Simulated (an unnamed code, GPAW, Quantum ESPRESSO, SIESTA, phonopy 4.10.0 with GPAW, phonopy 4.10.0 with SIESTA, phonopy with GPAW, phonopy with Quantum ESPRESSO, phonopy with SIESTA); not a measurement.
# KSnICl2 (P4/mmm): zone-centre modes from displaced atoms, part 2 of 2

Aim: the zone-centre modes of KSnICl2 (P4/mmm) from the forces on displaced atoms, in more than one program.

Quantum ESPRESSO 7.5; DFT LDA, plane waves, GBRV ultrasoft pseudopotentials (first level; the others are named where they enter).

So far, highest optical zone-centre mode (no LO-TO term) (cm⁻¹): step 5 (from forces to phonons, Quantum ESPRESSO LDA (own cell)) 124.

The structure was built from a prototype and need not be the compound's stable phase.

## 7. Force constants by phonopy, GPAW LDA

Level of this step: DFT LDA, scalar-relativistic, plane waves, GPAW PAW setups (phonopy 4.10.0 with GPAW).

Input file phonons.py:

```python
import numpy as np
import phonopy

ph = phonopy.load('phonopy_disp.yaml', produce_fc=False, is_nac=False)
f = np.load('forces.npy')
ph.forces = f - f.mean(axis=1, keepdims=True)
ph.produce_force_constants()
ph.symmetrize_force_constants()
ph.run_qpoints([[0, 0, 0]])
print('THz', np.round(ph.qpoints.frequencies[0], 3))
ph.set_irreps([0, 0, 0], degeneracy_tolerance=0.05)
ph.show_irreps()
```

On the command line:

```
python phonons.py
```

Output:

```text
THz [-2.247 -1.188 -1.188 -1.078 -0.    -0.     0.     1.04   1.04   1.524
  1.74   1.74   3.299  3.618  3.618]

-------------------------------
  Irreducible representations
-------------------------------
q-point: [0. 0. 0.]
Point group: 4/mmm
Point group at q-point: 4/mmm

Original rotation matrices:

     1         2         3         4         5         6
 --------  --------  --------  --------  --------  --------
  1  0  0  -1  0  0   0 -1  0   0  1  0  -1  0  0   1  0  0
  0  1  0   0 -1  0   1  0  0  -1  0  0   0 -1  0   0  1  0
  0  0  1   0  0 -1   0  0  1   0  0 -1   0  0  1   0  0 -1

     7         8         9        10        11        12
 --------  --------  --------  --------  --------  --------
  0  1  0   0 -1  0   1  0  0  -1  0  0   0 -1  0   0  1  0
 -1  0  0   1  0  0   0 -1  0   0  1  0  -1  0  0   1  0  0
  0  0  1   0  0 -1   0  0 -1   0  0  1   0  0 -1   0  0  1

    13        14        15        16
 --------  --------  --------  --------
 -1  0  0   1  0  0   0  1  0   0 -1  0
  0  1  0   0 -1  0   1  0  0  -1  0  0
  0  0 -1   0  0  1   0  0 -1   0  0  1

Transformation matrix:

 1.000  0.000  0.000
 0.000  1.000  0.000
 0.000  0.000  1.000

Rotation matrices after transformation matrix:

     E         i        C4        S4        C2        sgh
 --------  --------  --------  --------  --------  --------
  1  0  0  -1  0  0   0 -1  0   0  1  0  -1  0  0   1  0  0
  0  1  0   0 -1  0   1  0  0  -1  0  0   0 -1  0   0  1  0
  0  0  1   0  0 -1   0  0  1   0  0 -1   0  0  1   0  0 -1

    C4        S4        C2'       sgv      C2''       sgd
 --------  --------  --------  --------  --------  --------
  0  1  0   0 -1  0   1  0  0  -1  0  0   0 -1  0   0  1  0
 -1  0  0   1  0  0   0 -1  0   0  1  0  -1  0  0   1  0  0
  0  0  1   0  0 -1   0  0 -1   0  0  1   0  0 -1   0  0  1

    C2'       sgv      C2''       sgd
 --------  --------  --------  --------
 -1  0  0   1  0  0   0  1  0   0 -1  0
  0  1  0   0 -1  0   1  0  0  -1  0  0
  0  0 -1   0  0  1   0  0 -1   0  0  1

Character table:

  1 (  -2.247): A2u
    ( 1,   0.0) ( 1, 180.0) ( 1,   0.0) ( 1, 180.0) ( 1,   0.0) ( 1, 180.0)
    ( 1,   0.0) ( 1, 180.0) ( 1, 180.0) ( 1,   0.0) ( 1, 180.0) ( 1,   0.0)
    ( 1, 180.0) ( 1,   0.0) ( 1, 180.0) ( 1,   0.0)

  2 (  -1.188): Eu
    ( 2,   0.0) ( 2, 180.0) ( 0,   0.0) ( 0,   0.0) ( 2, 180.0) ( 2,   0.0)
    ( 0,   0.0) ( 0,   0.0) ( 0,   0.0) ( 0,   0.0) ( 0,   0.0) ( 0,   0.0)
    ( 0,   0.0) ( 0,   0.0) ( 0,   0.0) ( 0,   0.0)

  4 (  -1.078): B2u
    ( 1,   0.0) ( 1, 180.0) ( 1, 180.0) ( 1,   0.0) ( 1,   0.0) ( 1, 180.0)
    ( 1, 180.0) ( 1,   0.0) ( 1, 180.0) ( 1,   0.0) ( 1,   0.0) ( 1, 180.0)
    ( 1, 180.0) ( 1,   0.0) ( 1,   0.0) ( 1, 180.0)

  5 (  -0.000): Not found. Try adjusting tolerance value in IRREPS.
    ( 3,   0.0) ( 3, 180.0) ( 1,   0.0) ( 1, 180.0) ( 1, 180.0) ( 1,   0.0)
    ( 1,   0.0) ( 1, 180.0) ( 1, 180.0) ( 1,   0.0) ( 1, 180.0) ( 1,   0.0)
    ( 1, 180.0) ( 1,   0.0) ( 1, 180.0) ( 1,   0.0)

  8 (   1.040): Eu
    ( 2,   0.0) ( 2, 180.0) ( 0,   0.0) ( 0,   0.0) ( 2, 180.0) ( 2,   0.0)
    ( 0,   0.0) ( 0,   0.0) ( 0,   0.0) ( 0,   0.0) ( 0,   0.0) ( 0,   0.0)
    ( 0,   0.0) ( 0,   0.0) ( 0,   0.0) ( 0,   0.0)

 10 (   1.524): A2u
    ( 1,   0.0) ( 1, 180.0) ( 1,   0.0) ( 1, 180.0) ( 1,   0.0) ( 1, 180.0)
    ( 1,   0.0) ( 1, 180.0) ( 1, 180.0) ( 1,   0.0) ( 1, 180.0) ( 1,   0.0)
    ( 1, 180.0) ( 1,   0.0) ( 1, 180.0) ( 1,   0.0)

 11 (   1.740): Eu
    ( 2,   0.0) ( 2, 180.0) ( 0,   0.0) ( 0,   0.0) ( 2, 180.0) ( 2,   0.0)
    ( 0,   0.0) ( 0,   0.0) ( 0,   0.0) ( 0,   0.0) ( 0,   0.0) ( 0,   0.0)
    ( 0,   0.0) ( 0,   0.0) ( 0,   0.0) ( 0,   0.0)

 13 (   3.299): A2u
    ( 1,   0.0) ( 1, 180.0) ( 1,   0.0) ( 1, 180.0) ( 1,   0.0) ( 1, 180.0)
    ( 1,   0.0) ( 1, 180.0) ( 1, 180.0) ( 1,   0.0) ( 1, 180.0) ( 1,   0.0)
    ( 1, 180.0) ( 1,   0.0) ( 1, 180.0) ( 1,   0.0)

 14 (   3.618): Eu
    ( 2,   0.0) ( 2, 180.0) ( 0,   0.0) ( 0,   0.0) ( 2, 180.0) ( 2,   0.0)
    ( 0,   0.0) ( 0,   0.0) ( 0,   0.0) ( 0,   0.0) ( 0,   0.0) ( 0,   0.0)
    ( 0,   0.0) ( 0,   0.0) ( 0,   0.0) ( 0,   0.0)
```

Worked out from the results:

| Property | Result |
| --- | --- |
| highest optical zone-centre mode (no LO-TO term) | 120.7 cm⁻¹ |
| lowest optical zone-centre mode | -74.97 cm⁻¹ |

No LO-TO term; unit eigenvectors of the mass-weighted matrix. Modes at Γ, with each element's share of the kinetic energy (negative means imaginary):

```csv
mode,frequency (cm⁻¹),K %,Sn %,Cl %,I %
1,-75.0,68,0,32,0
2,-39.6,42,3,51,4
3,-39.6,42,3,51,4
4,-36.0,0,0,100,0
5,0.0,11,33,20,36
6,0.0,11,33,20,36
7,0.0,11,33,20,36
8,34.7,28,9,5,57
9,34.7,28,9,5,57
10,50.8,21,7,47,25
11,58.0,19,34,44,3
12,58.0,19,34,44,3
13,110.0,0,59,1,39
14,120.7,0,21,79,0
15,120.7,0,21,79,0
```

The highest optical mode goes from 124 cm⁻¹ in the first level to 121 cm⁻¹ in the same cell.

## 8. Side by side: Quantum ESPRESSO LDA GBRV ultrasoft 40 (own cell) and GPAW LDA 500

Modes are matched by rank at each shared wavevector, so modes of unlike symmetry can be paired where their order differs.

Worked out from the results:

| Quantity | Value |
| --- | --- |
| root-mean-square difference | 2.28 cm⁻¹ |
| largest difference | 4.65 cm⁻¹ |

Mode numbers are those of the first run; the acoustic modes at Γ are left out. Frequencies side by side, by row:

```csv
q (reciprocal lattice),mode,Quantum ESPRESSO LDA GBRV ultrasoft 40 (own cell) (cm⁻¹),GPAW LDA 500 (cm⁻¹)
0 0 0,1,-75.32,-74.97
0 0 0,2,-41.52,-39.62
0 0 0,3,-41.52,-39.62
0 0 0,4,-40.6,-35.95
0 0 0,8,35.02,34.71
0 0 0,9,35.02,34.71
0 0 0,10,48.38,50.82
0 0 0,11,56.24,58.05
0 0 0,12,56.24,58.05
0 0 0,13,110.4,110
0 0 0,14,123.9,120.7
0 0 0,15,123.9,120.7
```

The largest difference on the solved modes is 4.7 cm⁻¹, 3.8 % of the first level's highest frequency, between 41i and 36i cm⁻¹ as paired by rank.

## 9. Displaced cells, SIESTA LDA TZP

Strictly confined atomic orbitals (TZP) keep the basis small; forces then carry an error of the basis and a ripple from the real-space grid.

This step: DFT LDA, numerical atomic orbitals (TZP), PseudoDojo norm-conserving pseudopotentials converted to PSML (SIESTA 5.4.2).

Input file forces.py:

```python
import os
import numpy as np
from ase.io import read, write
from ase.units import Rydberg
from ase.calculators.siesta import Siesta
from ase.calculators.siesta.parameters import Species
from glob import glob

def calculator(label):
    return Siesta(label='siesta', directory=label, command='mpirun -n 4 siesta < PREFIX.fdf > PREFIX.out', xc='PW92', basis_set='TZP',
                  energy_shift=0.02 * Rydberg, mesh_cutoff=800 * Rydberg, spin='non-polarized', pseudo_path=os.path.abspath('pseudo'), symlink_pseudos=True,
                  species=[Species(symbol=e, basis_set='TZP', pseudopotential=e + '.psml') for e in ['K', 'Sn', 'Cl', 'I']],
                  fdf_arguments={'kgrid.MonkhorstPack': ['8 0 0 0.0', '0 8 0 0.0', '0 0 6 0.0'], 'SCF.DM.Tolerance': 1e-6, 'MaxSCFIterations': 200, 'SCF.MustConverge': True,
                                 'ElectronicTemperature': '0.1 eV', 'SCF.Mixer.Weight': 0.2, 'SCF.Mixer.History': 8, 'Diag.ParallelOverK': True,
                                 'Grid.CellSampling': ['0.5 0.5 0.0', '0.5 0.0 0.5', '0.0 0.5 0.5']})

forces = []
for name in sorted(glob('POSCAR-*')):
    atoms = read(name, format='vasp')
    atoms.calc = calculator(name.replace('POSCAR', 'disp'))
    forces.append(atoms.get_forces())
    print(name, 'energy', round(atoms.get_potential_energy(), 6), 'eV  largest force', round(float(abs(forces[-1]).max()), 5), 'eV/A', flush=True)
np.save('forces.npy', np.array(forces))
```

Input file POSCAR:

```
K  Sn Cl I 
 1.0000000000000000
     5.3503583999999993    0.0000000000000000    0.0000000000000000
     0.0000000000000000    5.3503583999999993    0.0000000000000000
     0.0000000000000000    0.0000000000000000    6.0807659999999997
 K   Sn  Cl  I  
   1   1   2   1
Direct
  0.0000000000000000  0.0000000000000000  0.0000000000000000
  0.5000000000000000  0.5000000000000000  0.5000000000000000
  0.5000000000000000  0.0000000000000000  0.5000000000000000
  0.0000000000000000  0.5000000000000000  0.5000000000000000
  0.5000000000000000  0.5000000000000000  0.0000000000000000
```

Input file displace.py:

```python
import phonopy
from phonopy.interface.calculator import read_crystal_structure, write_supercells_with_displacements

cell, info = read_crystal_structure('POSCAR', interface_mode='vasp')
ph = phonopy.Phonopy(cell, supercell_matrix=[1, 1, 1], primitive_matrix='P')
ph.generate_displacements(distance=0.01)
write_supercells_with_displacements('vasp', ph.supercell, ph.supercells_with_displacements)
ph.save('phonopy_disp.yaml')
print(len(ph.supercells_with_displacements), 'displaced supercells of', len(ph.supercell), 'atoms')
```

On the command line:

```
python displace.py
python forces.py
```

Output:

```text
POSCAR-001 energy -4198.80627 eV  largest force 0.00217 eV/A
POSCAR-002 energy -4198.806121 eV  largest force 0.03035 eV/A
POSCAR-003 energy -4198.806243 eV  largest force 0.01027 eV/A
POSCAR-004 energy -4198.806176 eV  largest force 0.02488 eV/A
```

Numbers from this step:

```yaml
net_force_left_over_by_displaced_cell: 2.00e-5, 2.90e-4, 1.30e-4, 8.00e-5 eV/Å
```

The largest force components lie between 0.0022 and 0.030 eV/Å; forces this small want a tight SCF.

## 10. From forces to phonons, SIESTA LDA TZP

phonons.py is that of step 7.

On the command line:

```
python phonons.py
```

Output:

```text
THz [-1.707 -0.537 -0.    -0.    -0.     0.22   0.22   1.549  1.549  1.591
  1.792  1.792  3.748  3.899  3.899]

-------------------------------
  Irreducible representations
-------------------------------
q-point: [0. 0. 0.]
Point group: 4/mmm
Point group at q-point: 4/mmm

Original rotation matrices:

     1         2         3         4         5         6
 --------  --------  --------  --------  --------  --------
  1  0  0  -1  0  0   0 -1  0   0  1  0  -1  0  0   1  0  0
  0  1  0   0 -1  0   1  0  0  -1  0  0   0 -1  0   0  1  0
  0  0  1   0  0 -1   0  0  1   0  0 -1   0  0  1   0  0 -1

     7         8         9        10        11        12
 --------  --------  --------  --------  --------  --------
[...]
13        14        15        16
 --------  --------  --------  --------
 -1  0  0   1  0  0   0  1  0   0 -1  0
  0  1  0   0 -1  0   1  0  0  -1  0  0
  0  0 -1   0  0  1   0  0 -1   0  0  1

Transformation matrix:

 1.000  0.000  0.000
 0.000  1.000  0.000
 0.000  0.000  1.000

Rotation matrices after transformation matrix:

[...]
0  0  1   0  0 -1   0  0 -1   0  0  1   0  0 -1   0  0  1

    C2'       sgv      C2''       sgd
 --------  --------  --------  --------
 -1  0  0   1  0  0   0  1  0   0 -1  0
  0  1  0   0 -1  0   1  0  0  -1  0  0
  0  0 -1   0  0  1   0  0 -1   0  0  1

Character table:

  1 (  -1.707): A2u
    ( 1,   0.0) ( 1, 180.0) ( 1,   0.0) ( 1, 180.0) ( 1,   0.0) ( 1, 180.0)
    ( 1,   0.0) ( 1, 180.0) ( 1, 180.0) ( 1,   0.0) ( 1, 180.0) ( 1,   0.0)
    ( 1, 180.0) ( 1,   0.0) ( 1, 180.0) ( 1,   0.0)

  2 (  -0.537): B2u
    ( 1,   0.0) ( 1, 180.0) ( 1, 180.0) ( 1,   0.0) ( 1,   0.0) ( 1, 180.0)
[...]
( 1, 180.0) ( 1,   0.0) ( 1,   0.0) ( 1, 180.0)

  3 (  -0.000): Not found. Try adjusting tolerance value in IRREPS.
[...]
( 1, 180.0) ( 1,   0.0) ( 1, 180.0) ( 1,   0.0)

  6 (   0.220): Eu
[...]
8 (   1.549): Not found. Try adjusting tolerance value in IRREPS.
[...]
11 (   1.792): Eu
[...]
13 (   3.748): A2u
[...]
( 1, 180.0) ( 1,   0.0) ( 1, 180.0) ( 1,   0.0)

 14 (   3.899): Eu
    ( 2,   0.0) ( 2, 180.0) ( 0,   0.0) ( 0,   0.0) ( 2, 180.0) ( 2,   0.0)
    ( 0,   0.0) ( 0,   0.0) ( 0,   0.0) ( 0,   0.0) ( 0,   0.0) ( 0,   0.0)
    ( 0,   0.0) ( 0,   0.0) ( 0,   0.0) ( 0,   0.0)
```

Worked out from the results:

```yaml
highest_optical_zone_centre_mode_no_lo_to_term: 130.1 cm⁻¹
lowest_optical_zone_centre_mode: -56.95 cm⁻¹
```

No LO-TO term; unit eigenvectors of the mass-weighted matrix. Modes at Γ, with each element's share of the kinetic energy (negative means imaginary):

```csv
mode,frequency (cm⁻¹),K %,Sn %,Cl %,I %
1,-57.0,66,0,34,0
2,-17.9,0,0,100,0
3,0.0,11,33,20,36
4,0.0,11,33,20,36
5,0.0,11,33,20,36
6,7.3,17,4,61,18
7,7.3,17,4,61,18
8,51.7,35,16,4,45
9,51.7,35,16,4,45
10,53.1,23,9,45,23
11,59.8,37,31,31,0
12,59.8,37,31,31,0
13,125.0,0,58,1,41
14,130.1,0,15,84,1
15,130.1,0,15,84,1
```

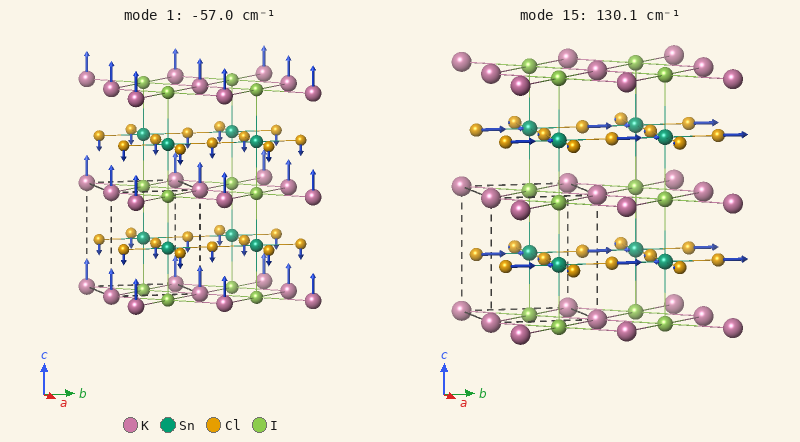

Displacement patterns of modes 1 and 15 at Γ; arrows are exaggerated. 2×2×2 cells are drawn. Some periodic images of atoms are drawn too.

The highest optical mode goes from 124 cm⁻¹ in the first level to 130 cm⁻¹ in the same cell.

## 11. Side by side: Quantum ESPRESSO LDA GBRV ultrasoft 40 (own cell) and SIESTA LDA TZP

Modes are paired by rank here, not by symmetry.

Worked out from the results:

| Item | Value |
| --- | --- |
| root-mean-square difference | 23.23 cm⁻¹ |
| largest difference | 48.87 cm⁻¹ |

Mode numbers are those of the first run; the acoustic modes at Γ are left out. Frequencies side by side, by row:

```csv
q (reciprocal lattice),mode,Quantum ESPRESSO LDA GBRV ultrasoft 40 (own cell) (cm⁻¹),SIESTA LDA TZP (cm⁻¹)
0 0 0,1,-75.32,-56.95
0 0 0,2,-41.52,-17.9
0 0 0,3,-41.52,7.35
0 0 0,4,-40.6,7.35
0 0 0,8,35.02,51.67
0 0 0,9,35.02,51.67
0 0 0,10,48.38,53.08
0 0 0,11,56.24,59.77
0 0 0,12,56.24,59.77
0 0 0,13,110.4,125
0 0 0,14,123.9,130.1
0 0 0,15,123.9,130.1
```

The largest difference on the solved modes is 48.9 cm⁻¹, 39 % of the first level's highest frequency, between 42i and 7 cm⁻¹ as paired by rank.

## 12. The ladder

Results are set side by side.

Optical modes at the zone centre, no LO-TO term. Levels:

```csv
level,volume (Å³/atom),highest (cm⁻¹),median (cm⁻¹),lowest optical (cm⁻¹),imaginary modes
Quantum ESPRESSO LDA GBRV ultrasoft 40 (own cell),34.81,123.9,41.7,-75.3,4
GPAW LDA 500,34.81,120.7,42.8,-75,4
SIESTA LDA TZP,34.81,130.1,52.4,-57,2
```

The highest mode spans 120.7 to 130.1 cm⁻¹ over the rows.

## 13. Outcome

```
space group after relaxation                                                       : P4/mmm
highest and lowest optical mode, Quantum ESPRESSO LDA GBRV ultrasoft 40 (own cell) : 124 and -75 cm⁻¹
highest and lowest optical mode, GPAW LDA 500                                      : 121 and -75 cm⁻¹
highest and lowest optical mode, SIESTA LDA TZP                                    : 130 and -57 cm⁻¹
highest optical zone-centre mode (no LO-TO term) (first level)                     : 123.9 cm⁻¹
```

What this shows: With Quantum ESPRESSO LDA the optical modes of KSnICl2 at the zone centre run from 75i to 124 cm⁻¹, so the structure is a saddle point at this level. In the first level's cell, GPAW LDA 500 misses Quantum ESPRESSO LDA GBRV ultrasoft 40 by 1.8 %, and SIESTA LDA TZP, the farthest, misses it by 19 % of its highest frequency (root mean square). GPAW LDA 500 and SIESTA LDA TZP stand 18 % apart by the same measure. Imaginary modes count as negative numbers here; near zero a small change of the force constants moves a frequency far, so these shares overstate differences in soft modes and another measure could rank the levels otherwise. The levels ran on unlike k meshes (6×6×6 and 8×8×6), which enters the differences in a metal. Where modes are paired by rank, a crossing of modes can hide larger changes than these shares show. Every level has imaginary modes at the zone centre, so this structure is a saddle point. These are harmonic frequencies at zero temperature: anharmonic shifts and linewidths and thermal expansion are left out. Spin-orbit coupling is left out, which can matter for the heavy elements here. The functional closes or nearly closes the gap here, so the crystal was run with smearing as for a metal, whatever it is in nature. The unnamed code's run uses PAW files made for PBE under another functional. The structure is a hypothetical one, built on a prototype. The electrons are smeared by 0.1 eV in the forces, which acts like an electron temperature; in a metal or semimetal, modes can move by several per cent with it and with the k mesh.

[Host names and launcher messages were left out of these logs when they were recorded.]

[Logs are printed without paths, hosts, clocks, repeated set-up lines and the standing remarks that a program may print on its own settings, such as how far it seeks lower states.]

[Hosts, paths, dates, database ids (printed as entryN), source tags and the programs' standing remarks are cut or masked in the printed files.]
